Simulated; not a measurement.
**AgGeCl3 (element-swapped structure): how the settings move a single-point run**

How sensitive is a single-point run of AgGeCl3 (element-swapped structure) to its settings? A reference run comes first, then four runs with altered input.

Program: an electronic-structure code. Level of theory: reference: DFT r2SCAN, plane waves, PAW, scalar-relativistic, no spin polarisation. These are calculated values, not measurements.

**1. The structure to begin with**

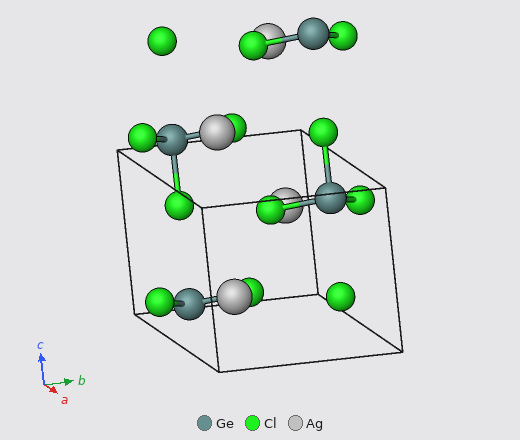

The starting structure, seen slightly off an axis (germanium teal, chlorine green, silver light grey). 1×1×2 cells are drawn.

As a file:

```cif
data_structure
_symmetry_space_group_name_H-M 'P2_1/m'
_symmetry_Int_Tables_number 11
_cell_length_a 5.4458
_cell_length_b 6.5171
_cell_length_c 7.5002
_cell_angle_alpha 90.000
_cell_angle_beta 106.340
_cell_angle_gamma 90.000
_cell_volume 255.44
loop_
_atom_site_label
_atom_site_type_symbol
_atom_site_symmetry_multiplicity
_atom_site_Wyckoff_symbol
_atom_site_fract_x
_atom_site_fract_y
_atom_site_fract_z
_atom_site_occupancy
Ge1 Ge 2 e 0.92620 0.75000 0.87950 1
Cl1 Cl 2 e 0.32390 0.75000 0.87440 1
Cl2 Cl 4 f 0.81220 0.99380 0.67670 1
Ag1 Ag 2 e 0.67430 0.75000 0.29430 1
```

**2. The reference run**

Input file input.yaml:

```yaml
crystal:
  lattice:
    - [7.500204, 0.0, 0.0]
    - [0.0, 6.517141, 0.0]
    - [-1.532105, 0.0, 5.225853]
  atoms:
    - { symbol: Ge, position: [0.1205, 0.25, 0.0738] }
    - { symbol: Ge, position: [0.8795, 0.75, 0.9262] }
    - { symbol: Cl, position: [0.1256, 0.25, 0.6761] }
    - { symbol: Cl, position: [0.8744, 0.75, 0.3239] }
    - { symbol: Cl, position: [0.3233, 0.0062, 0.1878] }
    - { symbol: Cl, position: [0.6767, 0.5062, 0.8122] }
    - { symbol: Cl, position: [0.6767, 0.9938, 0.8122] }
    - { symbol: Cl, position: [0.3233, 0.4938, 0.1878] }
    - { symbol: Ag, position: [0.7057, 0.25, 0.3257] }
    - { symbol: Ag, position: [0.2943, 0.75, 0.6743] }
  symmetry: { tolerance: 0.0003 }
kpoints:
  mp_grid: { grid: [3, 3, 4], shift: [0, 0, 0] }
magnetization:
  spin_polarized: false
scf:
  occupations: { method: fermi_dirac }
hamiltonian:
  pseudopotentials: { kind: paw }
  xc: r2scan
basis:
  ecutwfc: 500
output:
  forces: true
  stress: true
  eigenvalues: true
  write_density: true
  write_potential: true
  elf: true
  volumetric_format: npy
```

Command:

```
$ dft run input.yaml --threads 1 --pin off --max-ram 2560MiB --backend cpu --events-out ev --progress --plain --runs-dir out
```

Log, cut to the lines that bear on the results:

```text
Warning: RAYON_NUM_THREADS=1 ignored (pool sized by the plan → 1); use --threads N
[...]
Pseudopotentials: kind: paw
Pseudopotential: Ge, paw, valence charge 14, recommended cutoff 500 eV (meta_gga), Ge.paw
Pseudopotential: Cl, paw, valence charge 7, recommended cutoff 500 eV (meta_gga), Cl.paw
Pseudopotential: Ag, paw, valence charge 19, recommended cutoff 500 eV (meta_gga), Ag.paw
Functional definition: r2SCAN
[...]
Crystal: 10 atoms, lattice volume = 255.439 Å³
Basis set: ecut = 500 eV, 6459 PW (Γ), exchange–correlation on 240×192×160 points (64 copies of the dense FFT grid, shifted against one another)
Bands: 65, of which v1, the nominal top of the filled ones, is band 54 counted from 1 (53 counted from 0)
Symmetry: 4 space group operations
Space group: P21/m (ITA 11), of the structure as read, at distance tolerance 1.9e-3 Å
k-points: 14 of 36
[...]
SCF iter   1: F=—  HF=-30320.692082 eV  |F-HF|=—  |Δ(HF+E_count)|=         —  Δρ=6.64e-3  dr2=1.02e-1  dr2_τ=6.07e-2  ethr=1.77e-3  ⟨swp⟩=6.5  Hψ=3618  notcnv=0  defer=8
[...]
SCF iter   8: F=-30320.734145 eV  HF=-30320.734145 eV  |F-HF|=5.13e-9  |Δ(HF+E_count)|=   1.13e-7  Δρ=1.70e-6  dr2=7.23e-9  dr2_τ=7.95e-10  ethr=9.26e-11  ⟨swp⟩=14.7  Hψ=6415  notcnv=0
[...]
SCF converged after 8 iterations
Free energy (F): -30320.734145 eV
[...]
E sigma→0 (E₀):  -30320.734138 eV
Entropy (-TS):   -0.000013 eV (-0.001 meV/atom)
Fermi energy:    5.528143 eV
[...]
--- Forces (eV/Å), atoms counted from 1 ---
  atom   1  Ge    -2.74127568     0.00000000     0.58820264
  atom   2  Ge     2.74127568    -0.00000000    -0.58820264
  atom   3  Cl     0.24005615    -0.00000000    -1.77857214
  atom   4  Cl    -0.24005615     0.00000000     1.77857214
  atom   5  Cl     1.41234305    -1.45888621     0.69046687
  atom   6  Cl    -1.41234305    -1.45888621    -0.69046687
  atom   7  Cl    -1.41234305     1.45888621    -0.69046687
  atom   8  Cl     1.41234305     1.45888621     0.69046687
[...]
--- Stress (GPa, compression-positive) ---
        1.770148       0.000000       0.740546
        0.000000       4.971652       0.000000
        0.740546       0.000000       3.822495
  P = ⅓ Tr σ = 3.5214 GPa (35.214 kbar)
--- Band table (eV; the first three rows and the last of 14) ---
[...]
```

It took 41 s on 1 thread of Arm Neoverse V2, shared host; peak memory 1.1 GiB.

**3. Changing settings: hubbard.sites [{species: Ag, l: d, u_eff: 2.0}], hubbard.double_counting fll, dispersion d3bj**

input.yaml: that of step 2 with these lines changed.

```diff
@@ -26,2 +26,4 @@
   xc: r2scan
+  hubbard: { sites: [{ species: Ag, l: d, u_eff: 2.0 }], double_counting: fll }
+  dispersion: d3bj
 basis:
@@ -32,5 +34 @@
   eigenvalues: true
-  write_density: true
-  write_potential: true
-  elf: true
-  volumetric_format: npy
```

Command:

```
$ dft run input.yaml --threads 1 --pin off --max-ram 2560MiB --backend cpu --events-out ev --progress --plain --runs-dir out
```

Log, cut to the lines that bear on the results:

```text
Warning: the engine holds no damping parameters fitted to this dispersion correction and functional, so the run takes those fitted to r2scan beside the three-body term, which d3bj leaves out (hamiltonian.dispersion, under Limitations)
Warning: RAYON_NUM_THREADS=1 ignored (pool sized by the plan → 1); use --threads N
Ge: projections on atomic orbitals take those of the free atom [Ar] 3d10 4s2 4p2, of charge +0.00 (hamiltonian.pseudopotentials.projection_atoms); the dataset's partial waves leave at most 1.2e-6 of an orbital's norm unspanned inside its sphere
Cl: projections on atomic orbitals take those of the free atom [Ne] 3s2 3p5, of charge +0.00 (hamiltonian.pseudopotentials.projection_atoms); the dataset's partial waves leave at most 2.1e-7 of an orbital's norm unspanned inside its sphere
[...]
SCF iter   9: F=-30321.846628 eV  HF=-30321.846628 eV  |F-HF|=3.03e-8  |Δ(HF+E_count)|=   6.61e-7  Δρ=3.75e-6  dr2=4.65e-8  dr2_τ=3.43e-9  ethr=9.26e-11  ⟨swp⟩=13.5  Hψ=4439  notcnv=0
[...]
SCF converged after 9 iterations
Free energy (F): -30321.846628 eV
[...]
E sigma→0 (E₀):  -30321.846622 eV
Entropy (-TS):   -0.000012 eV (-0.001 meV/atom)
Fermi energy:    5.523074 eV
[...]
--- Forces (eV/Å), atoms counted from 1 ---
  atom   1  Ge    -2.71904431     0.00000000     0.58112894
  atom   2  Ge     2.71904431    -0.00000000    -0.58112894
  atom   3  Cl     0.24119812    -0.00000000    -1.76859845
  atom   4  Cl    -0.24119812     0.00000000     1.76859845
  atom   5  Cl     1.41333907    -1.45919645     0.69203470
  atom   6  Cl    -1.41333907    -1.45919645    -0.69203470
  atom   7  Cl    -1.41333907     1.45919645    -0.69203470
  atom   8  Cl     1.41333907     1.45919645     0.69203470
[...]
--- Stress (GPa, compression-positive) ---
        1.159395       0.000000       0.729934
        0.000000       4.338262       0.000000
        0.729934       0.000000       3.211615
  P = ⅓ Tr σ = 2.9031 GPa (29.031 kbar)
--- Band table (eV; the first three rows and the last of 14) ---
[...]
Occupation matrices written to <dir>
```

It took 38 s on 1 thread of Arm Neoverse V2, shared host; peak memory 1.3 GiB.

The energy moves by -111.2 meV/atom, nearly all of it the dispersion term itself (-113.3 meV/atom); that offset belongs to the model and is no gain or loss of stability; the pressure goes from 3.5 to 2.9 GPa and the largest force goes from 2.80 to 2.78 eV/Å. The damping parameters are borrowed, as the log notes.

**4. Changing settings: n_extra_bands 2, scf.algorithm direct_min**

input.yaml: that of step 2 with these lines changed.

```diff
@@ -23,2 +23,4 @@
   occupations: { method: fermi_dirac }
+  n_extra_bands: 2
+  algorithm: direct_min
 hamiltonian:
@@ -32,5 +34 @@
   eigenvalues: true
-  write_density: true
-  write_potential: true
-  elf: true
-  volumetric_format: npy
```

Command:

```
$ dft run input.yaml --threads 1 --pin off --max-ram 2560MiB --backend cpu --events-out ev --progress --plain --runs-dir out
```

Log, cut to the lines that bear on the results:

```text
Warning: RAYON_NUM_THREADS=1 ignored (pool sized by the plan → 1); use --threads N
scf.n_extra_bands = 2 over 54 filled bands (N_el = 108.0): the run solves 56 bands
[...]
[... 5 set-up lines as earlier in the session ...]
[...]
Crystal: 10 atoms, lattice volume = 255.439 Å³
Basis set: ecut = 500 eV, 6459 PW (Γ), exchange–correlation on 240×192×160 points (64 copies of the dense FFT grid, shifted against one another)
Bands: 56, of which v1, the nominal top of the filled ones, is band 54 counted from 1 (53 counted from 0)
[... 1 set-up line as earlier in the session ...]
[...]
Free energy (F): -30320.734145 eV
[...]
E sigma→0 (E₀):  -30320.734138 eV
Entropy (-TS):   -0.000013 eV (-0.001 meV/atom)
Fermi energy:    5.528150 eV
[...]
--- Forces (eV/Å), atoms counted from 1 ---
  atom   1  Ge    -2.74120663     0.00000000     0.58821431
  atom   2  Ge     2.74120663    -0.00000000    -0.58821431
  atom   3  Cl     0.23997056    -0.00000000    -1.77857556
  atom   4  Cl    -0.23997056     0.00000000     1.77857556
  atom   5  Cl     1.41228908    -1.45892511     0.69047754
  atom   6  Cl    -1.41228908    -1.45892511    -0.69047754
  atom   7  Cl    -1.41228908     1.45892511    -0.69047754
  atom   8  Cl     1.41228908     1.45892511     0.69047754
[...]
--- Stress (GPa, compression-positive) ---
        1.770236       0.000000       0.740563
        0.000000       4.971721       0.000000
        0.740563       0.000000       3.822532
  P = ⅓ Tr σ = 3.5215 GPa (35.215 kbar)
--- Band table (eV; the first three rows and the last of 14) ---
[...]
```

Run time: 2 min. Hardware: 1 thread of Arm Neoverse V2, shared host; peak memory 1.2 GiB.

The changed band count and solver doesn't alter the result here (within 0.5 meV/atom).

**5. Changed: occupations.method tetrahedron_uncorrected, eigensolver.kind davidson**

input.yaml: that of step 2 with these lines changed.

```diff
@@ -22,3 +22,4 @@
 scf:
-  occupations: { method: fermi_dirac }
+  occupations: { method: tetrahedron_uncorrected }
+  eigensolver: { kind: davidson }
 hamiltonian:
@@ -32,5 +33 @@
   eigenvalues: true
-  write_density: true
-  write_potential: true
-  elf: true
-  volumetric_format: npy
```

Command:

```
$ dft run input.yaml --threads 1 --pin off --max-ram 2560MiB --backend cpu --events-out ev --progress --plain --runs-dir out
```

Log, cut to the lines that bear on the results:

```text
Warning: RAYON_NUM_THREADS=1 ignored (pool sized by the plan → 1); use --threads N
band count auto-derived: 67 (N_el = 108.0; filled up to band 54; 65 by the electrons, moments and atoms)
[...]
[... 5 set-up lines as earlier in the session ...]
[...]
davidson cushion auto → on  (no smearing: the cushion is to keep the highest requested band from converging to the state above it; pin scf.eigensolver.cushion to override)
Crystal: 10 atoms, lattice volume = 255.439 Å³
Basis set: ecut = 500 eV, 6459 PW (Γ), exchange–correlation on 240×192×160 points (64 copies of the dense FFT grid, shifted against one another)
[...]
SCF converged after 8 iterations
Free energy (F): -30320.734144 eV
[...]
E sigma→0 (E₀):  -30320.734144 eV
Fermi energy:    4.365612 eV
[...]
--- Forces (eV/Å), atoms counted from 1 ---
  atom   1  Ge    -2.74124396     0.00000000     0.58818313
  atom   2  Ge     2.74124396    -0.00000000    -0.58818313
  atom   3  Cl     0.24000794    -0.00000000    -1.77862005
  atom   4  Cl    -0.24000794     0.00000000     1.77862005
  atom   5  Cl     1.41231567    -1.45894261     0.69045986
  atom   6  Cl    -1.41231567    -1.45894261    -0.69045986
  atom   7  Cl    -1.41231567     1.45894261    -0.69045986
  atom   8  Cl     1.41231567     1.45894261     0.69045986
[...]
--- Stress (GPa, compression-positive) ---
        1.770141       0.000000       0.740536
        0.000000       4.971629       0.000000
        0.740536       0.000000       3.822480
  P = ⅓ Tr σ = 3.5214 GPa (35.214 kbar)
--- Band table (eV; the first three rows and the last of 14) ---
[...]
```

It took 35 s on 1 thread of Arm Neoverse V2, shared host; peak memory 1.1 GiB.

Changing the smearing and solver leaves the energy as it was (0.0 meV/atom).

**6. Changed: mp_grid.shift [0.5, 0.5, 0.5], xc_grid 1**

input.yaml: that of step 2 with these lines changed.

```diff
@@ -18,3 +18,3 @@
 kpoints:
-  mp_grid: { grid: [3, 3, 4], shift: [0, 0, 0] }
+  mp_grid: { grid: [3, 3, 4], shift: [0.5, 0.5, 0.5] }
 magnetization:
@@ -28,2 +28,3 @@
   ecutwfc: 500
+  xc_grid: 1
 output:
```

Command:

```
$ dft run input.yaml --threads 1 --pin off --max-ram 2560MiB --backend cpu --events-out ev --progress --plain --runs-dir out
```

Log, cut to the lines that bear on the results:

```text
Warning: RAYON_NUM_THREADS=1 ignored (pool sized by the plan → 1); use --threads N
[...]
[... 5 set-up lines as earlier in the session ...]
[...]
Crystal: 10 atoms, lattice volume = 255.439 Å³
Basis set: ecut = 500 eV, 6459 PW (Γ)
Bands: 65, of which v1, the nominal top of the filled ones, is band 54 counted from 1 (53 counted from 0)
[... 2 set-up lines as earlier in the session ...]
k-points: 12 of 36
[...]
SCF converged after 8 iterations
Free energy (F): -30320.737948 eV
[...]
E sigma→0 (E₀):  -30320.737944 eV
Entropy (-TS):   -0.000010 eV (-0.001 meV/atom)
Fermi energy:    5.533027 eV
[...]
--- Forces (eV/Å), atoms counted from 1 ---
  atom   1  Ge    -2.74183791     0.00000000     0.59060759
  atom   2  Ge     2.74183791    -0.00000000    -0.59060759
  atom   3  Cl     0.23709476    -0.00000000    -1.78651898
  atom   4  Cl    -0.23709476     0.00000000     1.78651898
  atom   5  Cl     1.41209350    -1.46048091     0.69031307
  atom   6  Cl    -1.41209350    -1.46048091    -0.69031307
  atom   7  Cl    -1.41209350     1.46048091    -0.69031307
  atom   8  Cl     1.41209350     1.46048091     0.69031307
[...]
--- Stress (GPa, compression-positive) ---
        1.774271       0.000000       0.748876
        0.000000       4.957985       0.000000
        0.748876       0.000000       3.795642
  P = ⅓ Tr σ = 3.5093 GPa (35.093 kbar)
--- Band table (eV; the first three rows and the last of 12) ---
[...]
```

Wall time 26 s (1 thread of Arm Neoverse V2, shared host); peak memory 0.64 GiB.

Changing the k-point mesh and numerical grids moves the energy by -0.4 meV/atom, and the gap on the mesh goes from 2.24 to 2.43 eV. A gap read on a mesh depends on which points the mesh holds, and a coarse mesh shifts the density too. Cost: 26 s against 41 s.

**7. All runs together**

```csv
run,ending,energy change,pressure (GPa),gap (eV),force (eV/Å),cycles,time
reference,converged,0,3.5,2.24,2.80,8,41 s
"1: hubbard.sites [{species: Ag, l: d, u_eff: 2.0}], hubbard.double_counting fll, dispersion d3bj",converged,-111.2 meV/atom (U changed: no physical gain or loss) (offset of the dispersion model),2.9,2.25,2.78,9,38 s
"2: n_extra_bands 2, scf.algorithm direct_min",converged,0.0 meV/atom,3.5,2.24,2.80,7,2 min
"3: occupations.method tetrahedron_uncorrected, eigensolver.kind davidson",converged,0.0 meV/atom (σ→0),3.5,2.24,2.80,8,35 s
"4: mp_grid.shift [0.5, 0.5, 0.5], xc_grid 1",converged,-0.4 meV/atom,3.5,2.43,2.80,8,26 s
```

Times don't compare one to one where runs were asked for different outputs or read a saved state (see the inputs); cycles may leave out searches for a lower state.

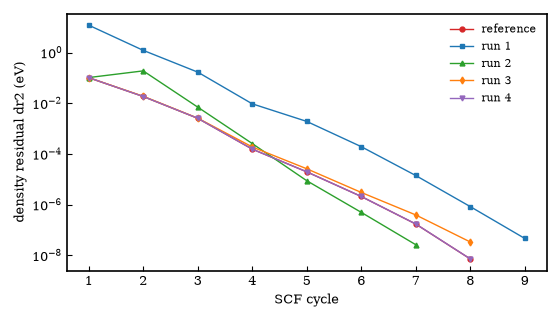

Residual by cycle in the longest SCF loop of each run; runs are numbered as in the table.

What this shows: A changed U is a change of model: its shifts are not errors of convergence.

The reference has limits of its own: the cell is far from equilibrium (4 GPa, forces up to 2.8 eV/Å), so its values aren't those of the relaxed material; the structure is made up and not relaxed.
